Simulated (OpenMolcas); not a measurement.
**Single-point calculation, with input and output: C$_{2}$H$_{3}$AlF$_{2}$ (part 1 of 2)**

C$_{2}$H$_{3}$AlF$_{2}$, computed with MC-PDFT (ftPBE)/def2-SVP (OpenMolcas 26.06).

A bond length was changed on purpose from its optimised value.

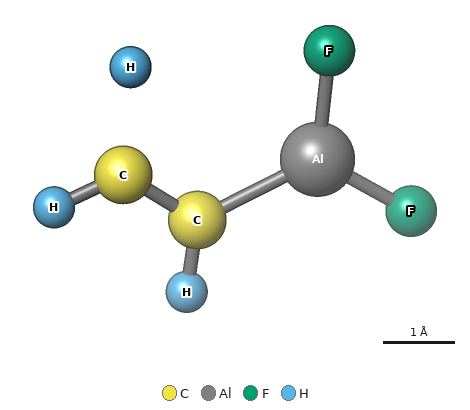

Figure 1. The structure as given in the input (ball-and-stick view, seen at a tilt). Sticks mark near contacts. Bond lengths as drawn: Al–C 1.92 Å, Al–F 1.64 Å, C–C 1.33 Å and C–H 1.09 Å.

Results in brief:

```json
{"quantity": "outcome", "value": "converged"}
{"quantity": "total energy", "value": "−519.579390 hartree"}
{"quantity": "basis functions", "value": "89"}
{"quantity": "dipole moment", "value": "2.57 debye"}
{"quantity": "hardware", "value": "1 thread of Intel Xeon (Granite Rapids), 64 GiB of memory available, shared host"}
{"quantity": "wall time", "value": "6 s"}
{"quantity": "peak memory", "value": "0.49 GiB"}
```

Input:
```
* C2H3AlF2 MC-PDFT
>>> EXPORT MOLCAS_PRINT=2

&GATEWAY
 BasLib=$CurrDir
 Coord
 8
 angstrom
 C        0.177309      -0.467385       1.386498
 C       -0.496191      -1.038085       0.385298
 Al      -0.548591      -0.217285      -1.345202
 F       -1.358491      -0.870585      -2.615102
 F        0.241609       1.201115      -1.597602
 H        0.981300       0.938700       1.198400
 H        0.226609      -0.907485       2.380298
 H       -1.007391      -1.976885       0.590798
 Basis=def2-SVP
 Group=NoSym

&SEWARD

&RASSCF
 FileOrb=$CurrDir/step2.RasOrb
 Spin=1
 Nactel=8 0 0
 Inactive=19
 Ras2=7
 OrbListing=Nothing

&MCPDFT
 KSDFT=FT:PBE
```

Command:
```bash
export MOLCAS_MEM=1860
pymolcas step8.input > step8.log
```

Log:
```
--- Start Module: gateway ---

                                              &GATEWAY

                       available to each process: 1.9 GB of memory, 1 thread

 Basis Set     1 Label: C.DEF2-SVP
 Basis set is read from library:.
 basistype.tbl is not found

 Basis Set     2 Label: AL.DEF2-SVP
 Basis set is read from library:.
 basistype.tbl is not found

 Basis Set     3 Label: F.DEF2-SVP
 Basis set is read from library:.
 basistype.tbl is not found

 Basis Set     4 Label: H.DEF2-SVP
 Basis set is read from library:.
 basistype.tbl is not found

++    Symmetry information:
      ---------------------

                    Character Table for C1

                             E
                    a        1  x, y, xy, Rz, z, xz, Ry, yz, Rx, I
--

++    Basis set information:
      ----------------------

      Basis set label: C.DEF2-SVP.........

      Electronic valence basis set:
      ------------------
      Associated Effective Charge   6.000000 au
      Associated Actual Charge      6.000000 au
      Nuclear Model: Point charge

      Shell  nPrim  nBasis  Cartesian Spherical Contaminant
         s       7       3        X
         p       4       2        X
         d       1       1                 X

      Basis set label: AL.DEF2-SVP.........

      Electronic valence basis set:
      ------------------
      Associated Effective Charge  13.000000 au
      Associated Actual Charge     13.000000 au
      Nuclear Model: Point charge

      Shell  nPrim  nBasis  Cartesian Spherical Contaminant
         s      10       4        X
         p       7       3        X
         d       1       1                 X

      Basis set label: F.DEF2-SVP.........

      Electronic valence basis set:
      ------------------
      Associated Effective Charge   9.000000 au
      Associated Actual Charge      9.000000 au
      Nuclear Model: Point charge

      Shell  nPrim  nBasis  Cartesian Spherical Contaminant
         s       7       3        X
         p       4       2        X
         d       1       1                 X

      Basis set label: H.DEF2-SVP.........

      Electronic valence basis set:
      ------------------
      Associated Effective Charge   1.000000 au
      Associated Actual Charge      1.000000 au
      Nuclear Model: Point charge

      Shell  nPrim  nBasis  Cartesian Spherical Contaminant
         s       4       2        X
         p       1       1        X
--

++    Molecular structure info:
      -------------------------

                    ************************************************
                    **** Cartesian Coordinates / bohr, angstrom ****
                    ************************************************

     Center  Label                x              y              z                     x              y              z
        1      C1               0.335065      -0.883230       2.620101              0.177309      -0.467385       1.386498
        2      C2              -0.937665      -1.961696       0.728108             -0.496191      -1.038085       0.385298
        3      AL3             -1.036687      -0.410609      -2.542063             -0.548591      -0.217285      -1.345202
        4      F4              -2.567176      -1.645167      -4.941827             -1.358491      -0.870585      -2.615102
        5      F5               0.456575       2.269778      -3.019030              0.241609       1.201115      -1.597602
        6      H6               1.854388       1.773886       2.264648              0.981300       0.938700       1.198400
        7      H7               0.428229      -1.714898       4.498111              0.226609      -0.907485       2.380298
        8      H8              -1.903693      -3.735771       1.116446             -1.007391      -1.976885       0.590798

                    ***************************************
                    *    InterNuclear Distances / bohr    *
                    ***************************************

               1 C1            2 C2            3 AL3           4 F4            5 F5            6 H6
    1 C1       0.000000
    2 C2       2.522414        0.000000
    3 AL3      5.362184        3.620731        0.000000
    4 F4       8.135497        5.907931        3.102482        0.000000
    5 F5       6.461891        5.821540        3.105126        5.307260        0.000000
    6 H6       3.081388        4.910305        6.019535        9.119947        5.487900        0.000000
    7 H7       2.056033        4.017400        7.308297        9.904026        8.507988        4.381085
    8 H8       3.925559        2.057027        5.019273        6.443098        7.664180        6.767412

               7 H7            8 H8
    7 H7       0.000000
    8 H8       4.577930        0.000000

                    *******************************************
                    *    InterNuclear Distances / angstrom    *
                    *******************************************

               1 C1            2 C2            3 AL3           4 F4            5 F5            6 H6
    1 C1       0.000000
    2 C2       1.334804        0.000000
    3 AL3      2.837546        1.916009        0.000000
    4 F4       4.305120        3.126343        1.641763        0.000000
    5 F5       3.419485        3.080626        1.643162        2.808481        0.000000
    6 H6       1.630600        2.598421        3.185401        4.826068        2.904072        0.000000
    7 H7       1.088006        2.125917        3.867384        5.240985        4.502234        2.318370
    8 H8       2.077316        1.088532        2.656085        3.409540        4.055710        3.581160

               7 H7            8 H8
    7 H7       0.000000
    8 H8       2.422536        0.000000

                    **************************************
                    *    Valence Bond Angles / degree    *
                    **************************************
                          Atom centers                 Phi
                      2 C2       1 C1       7 H7       122.35
                      1 C1       2 C2       8 H8       117.65

           ***************************************************************
           *              Valence Dihedral Angles / degree               *
           ***************************************************************
                    Atom centers                       Phi1     Phi2     Theta
           7 H7       1 C1       2 C2       8 H8        122.35   117.65    -0.01
--

            Nuclear Potential Energy            200.73840225 au

--- Stop Module: gateway /rc=_RC_ALL_IS_WELL_ ---

--- Start Module: seward ---

                                              &SEWARD

                       available to each process: 1.9 GB of memory, 1 thread

               SEWARD will generate:
                  Multipole Moment integrals up to order  2
                  Kinetic Energy integrals
                  Nuclear Attraction integrals (point charge)
                  One-Electron Hamiltonian integrals
                  Velocity integrals
                  Orbital angular momentum around ( -0.8143  -0.4028  -1.8664 )
                  Velocity quadrupole around ( -0.8143  -0.4028  -1.8664 )
                  Two-Electron Repulsion integrals

                   Integrals are discarded if absolute value <: 1.00E-14
                   Integral cutoff threshold is set to       <: 1.00E-16

            Nuclear Potential Energy            200.73840225 au

      Basis set specifications :
      Symmetry species         a
      Basis functions           89

--- Stop Module: seward /rc=_RC_ALL_IS_WELL_ ---
--- Module seward spent 1 second ---

--- Start Module: rasscf ---

                                              &RASSCF

                       available to each process: 1.9 GB of memory, 1 thread

      Header of the ONEINT file:
      --------------------------

      OrdInt status: non-squared

      Cartesian coordinates in angstrom:
      -----------------------------------------------------
      No.  Label        X            Y            Z
      -----------------------------------------------------
       1   C1         0.17730900  -0.46738500   1.38649800
       2   C2        -0.49619100  -1.03808500   0.38529800
       3   AL3       -0.54859100  -0.21728500  -1.34520200
       4   F4        -1.35849100  -0.87058500  -2.61510200
       5   F5         0.24160900   1.20111500  -1.59760200
       6   H6         0.98130000   0.93870000   1.19840000
       7   H7         0.22660900  -0.90748500   2.38029800
       8   H8        -1.00739100  -1.97688500   0.59079800
      -----------------------------------------------------
      Nuclear repulsion energy =  200.73840225

++    Wave function specifications:
      -----------------------------

      Number of closed shell electrons          38
      Number of electrons in active shells       8
      Max number of holes in RAS1 space          0
      Max nr of electrons in RAS3 space          0
      Number of inactive orbitals               19
      Number of active orbitals                  7
      Number of secondary orbitals              63
      Spin quantum number                      0.0
      State symmetry                             1
--

++    Orbital specifications:
      -----------------------

      Symmetry species                           1
                                                 a
      Frozen orbitals                            0
      Inactive orbitals                         19
      Active orbitals                            7
      RAS1 orbitals                              0
      RAS2 orbitals                              7
      RAS3 orbitals                              0
      Secondary orbitals                        63
      Deleted orbitals                           0
      Number of basis functions                 89
--

++    CI expansion specifications:
      ----------------------------

      Number of CSFs                           490
      Number of spin combinations              630
      Number of determinants                  1225
      Number of root(s) required                 1
      Root chosen for geometry opt.              1
      CI root used                               1

      highest root included in the CI            1
      max. size of the explicit Hamiltonian    200
--

++    Optimization specifications:
      ----------------------------

      RASSCF algorithm: Conventional
      Maximum number of macro iterations       200
      Maximum number of SX iterations          100
      Threshold for RASSCF energy            1.000E-08
      Threshold for max MO rotation          1.000E-01
      Threshold for max BLB element          1.000E-04
      Level shift parameter                  5.000E-01
      Make Quasi-Newton update
--

      The MO-coefficients are taken from the file:
      step2.RasOrb
      Title: RASSCF average (pseudo-natural) orbitals

      Total molecular charge    0.00
```
